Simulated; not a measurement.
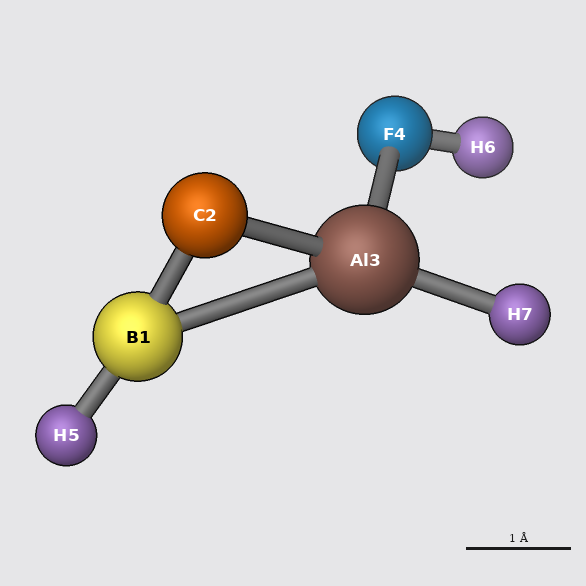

The view is orthographic, and the bar gives the scale. The computed structure is the end point of a PBE-D4/def2-SVP optimisation. No frequency run is at hand to confirm it as a minimum.

Give an XYZ file in the frame of the picture: x to the right, y up, z towards the viewer, origin at the mean of the atomic positions.

```xyz
7
CH3AlBF
B   -1.67  -0.71   0.81
C   -1.02   0.46   1.18
Al   0.53   0.03   0.36
F    0.82   1.25  -1.35
H   -2.36  -1.66   0.58
H    1.67   1.12  -1.75
H    2.03  -0.50   0.16
```

The run behind this (7 atoms in its input) needed 39 s of wall time on 2 threads of Arm Neoverse V2. The host was shared, and the program was a development build.
